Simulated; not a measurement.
# Li3SeF: from a guess to a relaxed structure, part 2 of 3

Aim: relax a trial structure of Li3SeF and see where it ends.

DFT PBE, scalar-relativistic, plane waves, PAW.

## (3) Relaxation on the finer mesh

Input file input.yaml:

```yaml
crystal:
  lattice:
    - [6.53076546, 0.0, 0.0]
    - [0.0, 6.53076546, 0.0]
    - [0.0, 0.0, 4.61794854]
  atoms:
    - { symbol: Li, position: [0.78949082, 0.28949082, 0.0] }
    - { symbol: Li, position: [0.71050918, 0.78949082, 0.0] }
    - { symbol: Li, position: [0.5, 0.5, 0.5] }
    - { symbol: Li, position: [0.21050918, 0.71050918, 0.0] }
    - { symbol: Li, position: [0.28949082, 0.21050918, 0.0] }
    - { symbol: Li, position: [0.0, 0.0, 0.5] }
    - { symbol: Se, position: [0.5, 0.5, 0.0] }
    - { symbol: Se, position: [0.0, 0.0, 0.0] }
    - { symbol: F, position: [0.0, 0.5, 0.5] }
    - { symbol: F, position: [0.5, 0.0, 0.5] }
basis:
  ecutwfc: 420
kpoints:
  mp_grid: { grid: [4, 4, 6] }
hamiltonian:
  xc: pbe
scf:
  occupations: { method: gaussian, width: 0.02 }
output:
  forces: true
  stress: true
  eigenvalues: true
relax:
  adjacent_minimum: "off"
  f_tol: 0.01
  max_steps: 80
  cell: { stress_tol: 0.05 }
```

Launch:

```console
> dft run input.yaml --threads 1 --pin off --max-ram 2560MiB --backend cpu --events-out ev --progress --plain --runs-dir out
```

What it wrote:

```text
Warning: RAYON_NUM_THREADS=1 ignored (pool sized by the plan → 1); use --threads N
Engine: dft, x86_64-unknown-linux-gnu
Pseudopotentials: kind: paw
Pseudopotential: Li, paw, valence charge 3, recommended cutoff 420 eV (normal), Li.paw
Pseudopotential: Se, paw, valence charge 16, recommended cutoff 420 eV (normal), Se.paw
Pseudopotential: F, paw, valence charge 7, recommended cutoff 420 eV (normal), F.paw
Functional definition: PBE
  parameter kappa = 0.804
  parameter beta = 0.06672455060314922
  exchange = pbe_x(kappa = kappa, mu = beta*pi^2/3)
  correlation = pbe_c(beta = beta)
Crystal: 10 atoms, lattice volume = 196.960 Å³
Basis set: ecut = 420 eV, 3891 PW (Γ), exchange–correlation on 90×90×64 points (8 copies of the dense FFT grid, shifted against one another)
Bands: 42, of which v1, the nominal top of the filled ones, is band 32 counted from 1 (31 counted from 0)
Symmetry: 16 space group operations
Space group: P4/mbm (ITA 127), of the structure as read, at distance tolerance 5.8e-5 Å
k-points: 24 of 96
Non-local potential: Li, projectors of the file, l = 0: 3, l = 1: 2, l = 2: 1
Non-local potential: Se, projectors of the file, l = 0: 2, l = 1: 2, l = 2: 3, l = 3: 1
Non-local potential: F, projectors of the file, l = 0: 2, l = 1: 2, l = 2: 1
PAW form: soft (Blöchl's): semilocal exchange-correlation on the pseudo side does not see the compensation charge
PAW one-centre angular grid: Li, 110 points (default); XC on 64 Gauss nodes
PAW one-centre angular grid: Se, 590 points (default); XC on 64 Gauss nodes
PAW one-centre angular grid: F, 110 points (default); XC on 64 Gauss nodes
Initial density: superposition of atomic densities (neutral atoms: chi_scale 0, normalization atom), corrected by the library's trained network
Initial wavefunctions: pseudopotential atomic-orbital guess
Functional: x = pbe(κ = 0.804, μ = 0.2195149727645171), c = pbe(β = 0.06672455060314922)
SCF iter   1: F=—  HF=-13791.480776 eV  |F-HF|=—  |Δ(HF+E_count)|=         —  Δρ=1.77e-3  dr2=6.87e-3  ethr=1.77e-3  ⟨swp⟩=8.1  Hψ=4395  notcnv=0  defer=2
preconditioner: auto → Resta (q_TF=auto, 2.262 Å⁻¹)  ε∞=3.4  [insulator: Δε(μ)=3.649 eV  Ē_g=8.948 eV  σ=0.020 eV  W_gap=1.00  n_scr=38 (ndim 8)  ℏωp=14.0 eV  f_vac=0.162  D(μ)=0.00/eV (n_scr^D=0)  ε∞_Penn≈3.4]
SCF iter   2: F=—  HF=-13791.479676 eV  |F-HF|=—  |Δ(HF+E_count)|=   1.10e-3  Δρ=1.32e-3  dr2=1.79e-3  ethr=1.07e-5  ⟨swp⟩=2.0  Hψ=1724  notcnv=0  defer=102
SCF iter   3: F=—  HF=-13791.479910 eV  |F-HF|=—  |Δ(HF+E_count)|=   2.34e-4  Δρ=4.94e-4  dr2=5.65e-4  ethr=2.79e-6  ⟨swp⟩=2.0  Hψ=1401  notcnv=0  defer=102
SCF iter   4: F=—  HF=-13791.480449 eV  |F-HF|=—  |Δ(HF+E_count)|=   5.39e-4  Δρ=1.86e-4  dr2=9.29e-5  ethr=8.83e-7  ⟨swp⟩=2.0  Hψ=1330  notcnv=0  defer=102
SCF iter   5: F=—  HF=-13791.480456 eV  |F-HF|=—  |Δ(HF+E_count)|=   6.71e-6  Δρ=5.80e-5  dr2=8.27e-6  ethr=1.45e-7  ⟨swp⟩=2.0  Hψ=1194  notcnv=0  defer=102
SCF iter   6: F=—  HF=-13791.480461 eV  |F-HF|=—  |Δ(HF+E_count)|=   5.18e-6  Δρ=1.68e-5  dr2=5.00e-7  ethr=1.29e-8  ⟨swp⟩=2.2  Hψ=1625  notcnv=0  defer=102
SCF iter   7: F=-13791.480462 eV  HF=-13791.480462 eV  |F-HF|=3.14e-8  |Δ(HF+E_count)|=   1.24e-6  Δρ=4.47e-6  dr2=2.87e-8  ethr=1.56e-10  ⟨swp⟩=8.9  Hψ=4662  notcnv=0
SCF 1 converged in 7 iterations: F = -13791.480462 eV  dr2 = 2.87e-8
relax step   1: F+E_penalty+E_count = -13791.48046203 eV  Δ(F+E_penalty+E_count) = +0.000e0 eV  max|allowed force component| = 3.118e-1 eV/Å  Δτ_max = 0.0000 Å  P = +1.092 GPa  Ω = 196.960 Å³  (7 SCF iters, dr2 threshold 1.00e-7 eV, accepted)
Crystal: 10 atoms, lattice volume = 198.851 Å³
Initial density: handed on by an earlier stage of this run
Initial wavefunctions: those handed on with the density
iter 1 solved again at ethr=1.79e-4 eV; its pass at ethr=3.10e-3 eV (dr2=1.15e-1 eV) is discarded
SCF iter   1: F=—  HF=-13791.817463 eV  |F-HF|=—  |Δ(HF+E_count)|=         —  Δρ=1.09e-2  dr2=1.14e-1  ethr=1.79e-4  ⟨swp⟩=2.2  Hψ=4217  notcnv=0
preconditioner: auto → Resta (q_TF=auto, 2.259 Å⁻¹)  ε∞=3.4  [insulator: Δε(μ)=3.652 eV  Ē_g=8.924 eV  σ=0.020 eV  W_gap=1.00  n_scr=38 (ndim 8)  ℏωp=13.9 eV  f_vac=0.145  D(μ)=0.00/eV (n_scr^D=0)  ε∞_Penn≈3.4]
SCF iter   2: F=—  HF=-13791.843808 eV  |F-HF|=—  |Δ(HF+E_count)|=   2.63e-2  Δρ=6.01e-3  dr2=3.63e-2  ethr=1.78e-4  ⟨swp⟩=2.1  Hψ=1250  notcnv=0
SCF iter   3: F=—  HF=-13791.858248 eV  |F-HF|=—  |Δ(HF+E_count)|=   1.44e-2  Δρ=1.99e-3  dr2=5.58e-3  ethr=5.66e-5  ⟨swp⟩=2.7  Hψ=1567  notcnv=0
SCF iter   4: F=—  HF=-13791.856927 eV  |F-HF|=—  |Δ(HF+E_count)|=   1.32e-3  Δρ=4.94e-4  dr2=3.32e-4  ethr=8.72e-6  ⟨swp⟩=2.0  Hψ=1614  notcnv=0
SCF iter   5: F=—  HF=-13791.857001 eV  |F-HF|=—  |Δ(HF+E_count)|=   7.42e-5  Δρ=1.66e-4  dr2=4.44e-5  ethr=5.18e-7  ⟨swp⟩=2.0  Hψ=1392  notcnv=0
SCF iter   6: F=—  HF=-13791.857037 eV  |F-HF|=—  |Δ(HF+E_count)|=   3.58e-5  Δρ=3.41e-5  dr2=2.55e-6  ethr=6.94e-8  ⟨swp⟩=2.2  Hψ=1760  notcnv=0
SCF iter   7: F=-13791.857044 eV  HF=-13791.857043 eV  |F-HF|=3.98e-7  |Δ(HF+E_count)|=   6.30e-6  Δρ=9.49e-6  dr2=1.68e-7  ethr=1.56e-9  ⟨swp⟩=6.2  Hψ=3997  notcnv=0
the search or the solves at the SCF's close seem to have found levels that the self-consistency loop had missed (the run counts 1). By its estimate they hold under 1e-12 electrons; where the run keeps them, the occupations were computed again with them
SCF 2 converged in 7 iterations: F = -13791.857044 eV  dr2 = 1.68e-7
relax step   2: F+E_penalty+E_count = -13791.85704355 eV  Δ(F+E_penalty+E_count) = -3.766e-1 eV  max|allowed force component| = 3.462e-1 eV/Å  Δτ_max = 0.1950 Å  P = -0.002 GPa  Ω = 198.851 Å³  energy of the carried Pulay correction = -1.506e-3 eV  (7 SCF iters, dr2 threshold 1.00e-6 eV, accepted)
Crystal: 10 atoms, lattice volume = 195.978 Å³
Basis set: ecut = 420 eV, 3843 PW (Γ), exchange–correlation on 90×90×64 points (8 copies of the dense FFT grid, shifted against one another)
iter 1 solved again at ethr=1.68e-4 eV; its pass at ethr=3.10e-3 eV (dr2=1.08e-1 eV) is discarded
SCF iter   1: F=—  HF=-13792.172609 eV  |F-HF|=—  |Δ(HF+E_count)|=         —  Δρ=1.11e-2  dr2=1.14e-1  ethr=1.68e-4  ⟨swp⟩=2.4  Hψ=4221  notcnv=0
preconditioner: auto → Resta (q_TF=auto, 2.264 Å⁻¹)  ε∞=3.5  [insulator: Δε(μ)=3.580 eV  Ē_g=8.931 eV  σ=0.020 eV  W_gap=1.00  n_scr=38 (ndim 8)  ℏωp=14.0 eV  f_vac=0.117  D(μ)=0.00/eV (n_scr^D=0)  ε∞_Penn≈3.5]
SCF iter   2: F=—  HF=-13792.198299 eV  |F-HF|=—  |Δ(HF+E_count)|=   2.57e-2  Δρ=6.21e-3  dr2=3.59e-2  ethr=1.68e-4  ⟨swp⟩=2.0  Hψ=1331  notcnv=0
SCF iter   3: F=—  HF=-13792.216009 eV  |F-HF|=—  |Δ(HF+E_count)|=   1.77e-2  Δρ=4.25e-3  dr2=2.38e-2  ethr=5.61e-5  ⟨swp⟩=2.8  Hψ=1692  notcnv=0
SCF iter   4: F=—  HF=-13792.211128 eV  |F-HF|=—  |Δ(HF+E_count)|=   4.88e-3  Δρ=4.14e-4  dr2=1.93e-4  ethr=3.71e-5  ⟨swp⟩=2.0  Hψ=1665  notcnv=0  defer=32
SCF iter   5: F=—  HF=-13792.211270 eV  |F-HF|=—  |Δ(HF+E_count)|=   1.42e-4  Δρ=8.95e-5  dr2=1.46e-5  ethr=3.01e-7  ⟨swp⟩=3.0  Hψ=1817  notcnv=0  defer=32
SCF iter   6: F=—  HF=-13792.211274 eV  |F-HF|=—  |Δ(HF+E_count)|=   4.02e-6  Δρ=3.13e-5  dr2=1.64e-6  ethr=2.27e-8  ⟨swp⟩=2.0  Hψ=1725  notcnv=0  defer=32
SCF iter   7: F=-13792.211277 eV  HF=-13792.211276 eV  |F-HF|=5.13e-7  |Δ(HF+E_count)|=   2.41e-6  Δρ=9.26e-6  dr2=1.89e-7  ethr=1.56e-9  ⟨swp⟩=7.0  Hψ=3996  notcnv=0
SCF 3 converged in 7 iterations: F = -13792.211277 eV  dr2 = 1.89e-7
relax step   3: F+E_penalty+E_count = -13792.21127694 eV  Δ(F+E_penalty+E_count) = -3.542e-1 eV  max|allowed force component| = 2.684e-1 eV/Å  Δτ_max = 0.1957 Å  P = -0.607 GPa  Ω = 195.978 Å³  energy of the carried Pulay correction = +7.876e-4 eV  (7 SCF iters, dr2 threshold 1.00e-6 eV, accepted)
[... 13 lines left out ...]
relax step   4: F+E_penalty+E_count = -13792.44791236 eV  Δ(F+E_penalty+E_count) = -2.366e-1 eV  max|allowed force component| = 5.013e-2 eV/Å  Δτ_max = 0.1926 Å  P = -0.549 GPa  Ω = 188.711 Å³  energy of the carried Pulay correction = +6.744e-3 eV  (7 SCF iters, dr2 threshold 1.00e-6 eV, accepted)
[... 12 lines left out ...]
relax step   5: F+E_penalty+E_count = -13792.46944219 eV  Δ(F+E_penalty+E_count) = -2.153e-2 eV  max|allowed force component| = 5.274e-2 eV/Å  Δτ_max = 0.0673 Å  P = +0.126 GPa  Ω = 183.099 Å³  energy of the carried Pulay correction = +1.150e-2 eV  (7 SCF iters, dr2 threshold 1.00e-6 eV, accepted)
[... 11 lines left out ...]
relax step   6: F+E_penalty+E_count = -13792.47249229 eV  Δ(F+E_penalty+E_count) = -3.050e-3 eV  max|allowed force component| = 9.214e-3 eV/Å  Δτ_max = 0.0311 Å  P = +0.011 GPa  Ω = 184.704 Å³  energy of the carried Pulay correction = +1.013e-2 eV  (6 SCF iters, dr2 threshold 1.74e-7 eV, accepted)
[... 10 lines left out ...]
relax step   7: F+E_penalty+E_count = -13792.47267172 eV  Δ(F+E_penalty+E_count) = -1.794e-4 eV  max|allowed force component| = 1.126e-4 eV/Å  Δτ_max = 0.0041 Å  P = -0.008 GPa  Ω = 184.633 Å³  energy of the carried Pulay correction = +1.019e-2 eV  (6 SCF iters, dr2 threshold 6.54e-9 eV, accepted)
[... 11 lines left out ...]
relax step   8: F+E_penalty+E_count = -13792.46606682 eV  Δ(F+E_penalty+E_count) = +6.605e-3 eV  max|allowed force component| = 9.411e-5 eV/Å  Δτ_max = 0.0000 Å  P = -0.090 GPa  Ω = 184.633 Å³  stress off target by 1.16e-1 GPa  SCF on the basis re-selected at this cell (its energy is not comparable with the rows above)  (6 SCF iters)
[... 12 lines left out ...]
relax step   9: F+E_penalty+E_count = -13792.46668945 eV  Δ(F+E_penalty+E_count) = -6.226e-4 eV  max|allowed force component| = 3.912e-4 eV/Å  Δτ_max = 0.0015 Å  P = -0.011 GPa  Ω = 184.094 Å³  energy of the carried Pulay correction = +4.524e-4 eV  (6 SCF iters, dr2 threshold 3.37e-8 eV, accepted)
iter 1 solved again at ethr=7.34e-8 eV; its pass at ethr=3.10e-3 eV (dr2=4.70e-5 eV) is discarded
SCF iter   1: F=—  HF=-13792.465954 eV  |F-HF|=—  |Δ(HF+E_count)|=         —  Δρ=1.49e-5  dr2=7.27e-8  ethr=7.34e-8  ⟨swp⟩=3.1  Hψ=6810  notcnv=0
preconditioner: auto → Resta (q_TF=auto, 2.288 Å⁻¹)  ε∞=3.4  [insulator: Δε(μ)=3.746 eV  Ē_g=9.269 eV  σ=0.020 eV  W_gap=1.00  n_scr=38 (ndim 8)  ℏωp=14.5 eV  f_vac=0.096  D(μ)=0.00/eV (n_scr^D=0)  ε∞_Penn≈3.4]
SCF iter   2: F=—  HF=-13792.466261 eV  |F-HF|=—  |Δ(HF+E_count)|=   3.07e-4  Δρ=6.64e-6  dr2=3.05e-8  ethr=1.14e-10  ⟨swp⟩=2.0  Hψ=1731  notcnv=0
SCF iter   3: F=—  HF=-13792.466261 eV  |F-HF|=—  |Δ(HF+E_count)|=   2.32e-8  Δρ=3.36e-6  dr2=5.70e-9  ethr=4.77e-11  ⟨swp⟩=2.0  Hψ=1215  notcnv=0
SCF iter   4: F=—  HF=-13792.466261 eV  |F-HF|=—  |Δ(HF+E_count)|=   1.05e-8  Δρ=5.67e-7  dr2=6.93e-10  ethr=8.91e-12  ⟨swp⟩=2.0  Hψ=1389  notcnv=0
SCF iter   5: F=—  HF=-13792.466261 eV  |F-HF|=—  |Δ(HF+E_count)|=   1.02e-9  Δρ=2.06e-7  dr2=1.49e-10  ethr=1.08e-12  ⟨swp⟩=2.0  Hψ=1378  notcnv=0
SCF iter   6: F=-13792.466261 eV  HF=-13792.466261 eV  |F-HF|=9.09e-12  |Δ(HF+E_count)|=  3.33e-10  Δρ=4.87e-8  dr2=2.49e-12  ethr=1.00e-12  ⟨swp⟩=4.5  Hψ=3005  notcnv=0
SCF 10 converged in 6 iterations: F = -13792.466261 eV  dr2 = 2.49e-12
relax step  10: F+E_penalty+E_count = -13792.46626107 eV  Δ(F+E_penalty+E_count) = +4.284e-4 eV  max|allowed force component| = 3.855e-4 eV/Å  Δτ_max = 0.0000 Å  P = -0.014 GPa  Ω = 184.094 Å³  stress off target by 1.75e-2 GPa  SCF on the basis re-selected at this cell (its energy is not comparable with the rows above)  (6 SCF iters)
basis re-selected at this cell: Δ(F+E_penalty+E_count) = +4.284e-4 eV, ΔP = -0.003 GPa vs the last step (what re-selecting the basis moved, of the pressure what is left beyond the Pulay correction that the steps carried, after the strain that the cell walked since its last selection, with what the two solves' SCF thresholds leave and, on support functions, any second-order correction that the steps lacked; it is no measure of the basis error at this ecutwfc). This SCF's stress stands 1.75e-2 GPa from its target on what of the cell is left free (relax.cell.stress_tol is 5.00e-2 GPa) and its largest allowed force component is 3.85e-4 eV/Å (relax.f_tol is 1.00e-2 eV/Å): within both
SCF converged after 6 iterations
Free energy (F): -13792.466261 eV
Harris-Foulkes:  -13792.466261 eV  (|F-HF|=9.09e-12)
Internal energy: -13792.466261 eV  (E = F + TS)
E sigma→0 (E₀):  -13792.466261 eV
Fermi energy:    2.536791 eV
--- Per-component energies (eV) ---
  E_band       = -1522.605843
  E_kinetic    = 783.136278
  E_local      = -8127.901168  (includes V_loc(G=0)·N_el)
  E_nonlocal   = -1247.073062
  E_hartree    = 3661.183635
  E_xc         = -436.085060
  E_vxc        = -488.376818  (∫ρ·V_xc dr)
  E_paw        = -4346.453189  (= ΣΔE_a)
  E_vpaw       = 235.238796  (= ΣTr[D̂ρ^β])
  E_aug_tail   = 0.002866  (compensation charges beyond the density's cutoff)
  E_ewald      = -4079.276561
  E_smearing   = -0.000000  (= −TS)
  E_closure    = -0.000000  (closes the sum)
  Σ components = -13792.466261   (vs F -13792.466261, Δ=0.00e0)
--- Forces (eV/Å), atoms counted from 1 ---
  atom   1  Li    -0.00038547    -0.00038547     0.00000000
  atom   2  Li     0.00038547    -0.00038547    -0.00000000
  atom   3  Li     0.00000000     0.00000000     0.00000000
  atom   4  Li     0.00038547     0.00038547    -0.00000000
  atom   5  Li    -0.00038547     0.00038547     0.00000000
  atom   6  Li     0.00000000    -0.00000000     0.00000000
  atom   7  Se    -0.00000000    -0.00000000     0.00000000
  atom   8  Se    -0.00000000    -0.00000000     0.00000000
  atom   9  F      0.00000000     0.00000000     0.00000000
  atom  10  F      0.00000000    -0.00000000     0.00000000
  max |Σ_I F_I| component: 4.34e-19 eV/Å
--- Stress (GPa, compression-positive) ---
       -0.017505      -0.000000       0.000000
       -0.000000      -0.017505       0.000000
        0.000000       0.000000      -0.007830
  P = ⅓ Tr σ = -0.0143 GPa (-0.143 kbar)
--- Band table (eV; the first three rows and the last of 24) ---
  k-point 0: bands = ["-44.0149", "-44.0071", "-44.0035", "-44.0008", "-43.9998", "-43.9998", "-43.9843", "-43.9843", "-43.9843", "-43.9843", "-43.7679", "-43.7596", "-43.7527", "-43.7527", "-43.1683", "-43.1682", "-18.8165", "-18.8110", "-9.6670", "-9.5897", "-1.1599", "-1.1599", "-0.9947", "-0.7324", "-0.5989", "-0.5989", "0.1782", "0.1853", "0.3290", "0.3290", "0.6636", "0.6636", "4.4099", "4.6463", "7.4461", "7.9564", "8.7357", "8.7357", "8.8741", "9.0952", "9.0952", "9.8272"]
  k-point 1: bands = ["-44.0149", "-44.0071", "-44.0012", "-43.9998", "-43.9998", "-43.9985", "-43.9843", "-43.9843", "-43.9843", "-43.9843", "-43.7678", "-43.7596", "-43.7527", "-43.7527", "-43.1708", "-43.1708", "-18.8160", "-18.8106", "-9.6827", "-9.6066", "-1.0616", "-1.0616", "-0.9845", "-0.7946", "-0.5572", "-0.5572", "0.0634", "0.2098", "0.2512", "0.2512", "0.6540", "0.6540", "4.8019", "4.8722", "7.4532", "7.4532", "7.5958", "7.9863", "9.2602", "9.7525", "9.7525", "9.9010"]
  k-point 2: bands = ["-44.0149", "-44.0071", "-43.9998", "-43.9998", "-43.9965", "-43.9937", "-43.9843", "-43.9843", "-43.9843", "-43.9843", "-43.7676", "-43.7596", "-43.7527", "-43.7527", "-43.1759", "-43.1758", "-18.8152", "-18.8099", "-9.7138", "-9.6402", "-0.9601", "-0.9111", "-0.8051", "-0.8051", "-0.4601", "-0.4601", "-0.1531", "0.0247", "0.0247", "0.2721", "0.6327", "0.6327", "5.3763", "5.7195", "6.4861", "6.4861", "7.7976", "8.0420", "8.6876", "8.6876", "9.7761", "10.0619"]
  k-point 23: bands = ["-44.0111", "-44.0111", "-43.9998", "-43.9998", "-43.9924", "-43.9924", "-43.9843", "-43.9843", "-43.9843", "-43.9843", "-43.7690", "-43.7690", "-43.7475", "-43.7475", "-43.1784", "-43.1784", "-18.8122", "-18.8122", "-9.6939", "-9.6939", "-1.2792", "-1.2792", "-0.9465", "-0.9465", "-0.3199", "-0.3199", "0.2716", "0.2716", "0.5603", "0.5603", "0.6154", "0.6154", "4.9637", "4.9637", "6.7629", "6.7629", "7.9572", "7.9572", "8.3126", "8.3126", "9.1887", "9.1887"]
--- Relaxed structure (8 steps of the walk, 8 accepted, 2 SCFs on fresh bases) ---
  F+E_penalty+E_count = -13792.46626107 eV   max|allowed force component| = 3.855e-4 eV/Å   (the final SCF, on the basis selected at the relaxed cell)
  cell:  # Å, volume = 184.0943 Å³
    - [6.416455000977571, 1.3511145442260912e-33, -2.0807159084693492e-33]
    - [1.5672928713022657e-33, 6.416455000977571, -4.864012359213928e-34]
    - [-9.076116304876613e-34, -3.439376120662878e-34, 4.471468055268978]
  atoms:
    - { symbol: Li, position: [0.8571745284469838, 0.3571745284469838, -1.7007863388752005e-34] }
    - { symbol: Li, position: [0.6428254715530162, 0.8571745284469838, 1.2394693815480146e-33] }
    - { symbol: Li, position: [0.5, 0.5, 0.5] }
    - { symbol: Li, position: [0.14282547155301623, 0.6428254715530162, -2.9780104091659274e-34] }
    - { symbol: Li, position: [0.3571745284469837, 0.14282547155301623, 1.3764778039195053e-33] }
    - { symbol: Li, position: [6.308553385784759e-19, -1.1687425219980194e-18, 0.5] }
    - { symbol: Se, position: [0.5, 0.5, -3.0792957736997e-34] }
    - { symbol: Se, position: [6.308553385784769e-19, -1.1687425219980171e-18, -9.488229591585688e-34] }
    - { symbol: F, position: [6.308553385784769e-19, 0.5, 0.5] }
    - { symbol: F, position: [0.5, -1.1687425219980217e-18, 0.5] }
```

It took 1.7 min on 1 thread of Intel Xeon at 2.60GHz (Ice Lake), shared host; peak memory 0.54 GiB.

Step by step:

| step | energy from step 1 (eV/cell) | largest force component (eV/Å) | pressure (GPa) | volume (Å³) |
| --- | --- | --- | --- | --- |
| 1 | 0.0000 | 0.3118 | 1.09 | 196.96 |
| 2 | -0.3766 | 0.3462 | 0.00 | 198.85 |
| 3 | -0.7308 | 0.2684 | -0.61 | 195.98 |
| 4 | -0.9675 | 0.0501 | -0.55 | 188.71 |
| 5 | -0.9890 | 0.0527 | 0.13 | 183.10 |
| 6 | -0.9920 | 0.0092 | 0.01 | 184.70 |
| 7 | -0.9922 | 0.0001 | -0.01 | 184.63 |
| 8 | -0.9856 | 0.0001 | -0.09 | 184.63 |
| 9 | -0.9862 | 0.0004 | -0.01 | 184.09 |
| 10 | -0.9858 | 0.0004 | -0.01 | 184.09 |

Step 1 is the start. Steps 8, 10 each repeat the geometry before them on a plane-wave basis chosen anew, so the energy can jump there without any move.

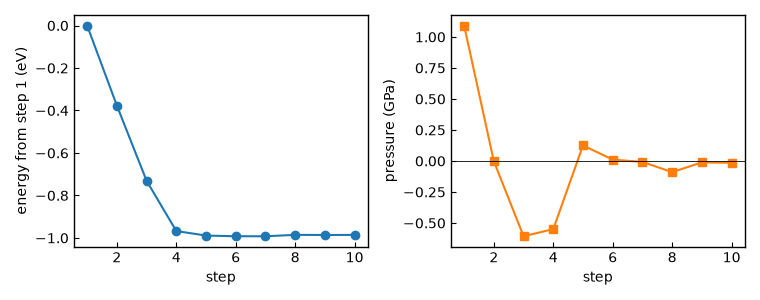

Energy and pressure along the relaxation.

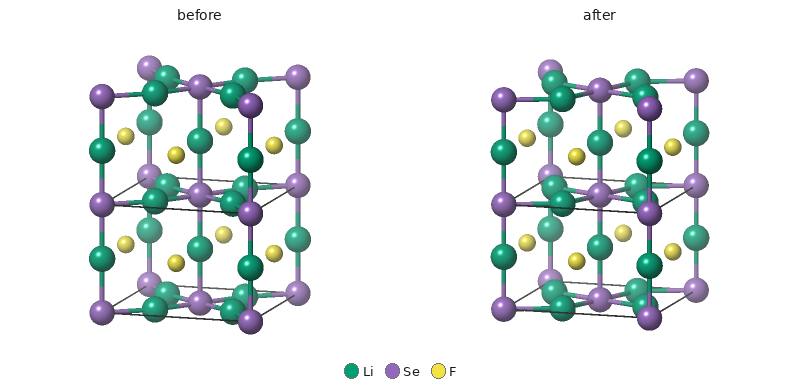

The structure before (left) and after (right) the relaxation, drawn at the same scale.

|  | before | after | change |
| --- | --- | --- | --- |
| a (Å) | 6.531 | 6.416 | -1.8 % |
| b (Å) | 6.531 | 6.416 | -1.8 % |
| c (Å) | 4.618 | 4.471 | -3.2 % |
| volume (Å³/atom) | 19.70 | 18.41 | -6.5 % |
| shortest distance (Å) | 2.309 | 2.236 | -3.2 % |
| space group (0.01 Å) | P4/mbm | P4/mbm | same |

The run keeps the 16 symmetry operations of the start, so it could not have lowered the symmetry.

(Part 2 of 3 ends here.)
